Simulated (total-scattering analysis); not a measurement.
# G(r) of liquid Mg

The sample is liquid Mg at 1100 K, 1000 atoms in a periodic box. The method: classical molecular dynamics, EAM Mg potential (Sun et al., Phys. Rev. B 73, 024116 (2006)). The density is 1.49 g/cm³. All curves are averages over 8.4 ps. How it was made: 1000 atoms placed at random at 1.59 g/cm³, melted at 1250 K for 8 ps, cooled at 50 K/ps.

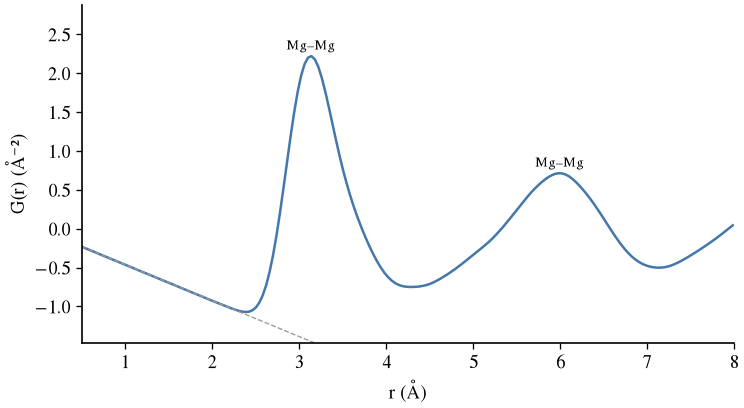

The first peak marks the nearest neighbours, whose g(r) is highest at 3.10 Å; up to the first minimum of g(r), at 4.20 Å, there are 11.5 of them. g(r) is still 0.6 there, so the count depends on where the shell is taken to end. Further peaks are lower, because the order fades with distance. The dashed line is −4πρ₀r, with 0.0368 atoms per Å³; G(r) runs along it at small r, where there are no pairs. The curve includes the broadening of a measurement up to Q = 20 Å⁻¹ with a Lorch window.

Values given without a source come from calculations.

The run (LAMMPS, dynamics of 34095 steps in all, Mg, 1000 atoms) took 52 s on 1 thread of Arm Neoverse V2, shared host.
